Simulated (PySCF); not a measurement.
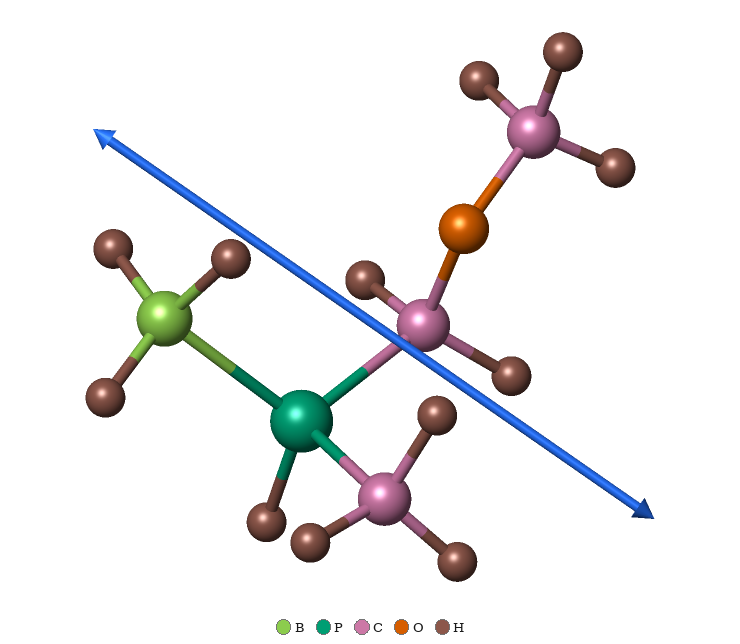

The double arrow shows the direction of the transition dipole to excited singlet state 3 (its length means nothing). Geometry: a distorted geometry made from a computed GFN2-xTB structure, not a minimum. Method: TDDFT PBE0/def2-SVPD, vertical, gas phase, core orbitals frozen in the response (PySCF 2.14.0).

### Where does the transition lie, and how strong is it?

7.14 eV (174 nm), oscillator strength 0.042, mainly HOMO−1 → LUMO (weight 0.60); transition dipole 1.24 D.

Cost: the TDDFT PBE0/def2-SVPD run behind this (18 atoms in its input) took 93 s on one thread (processor not recorded).
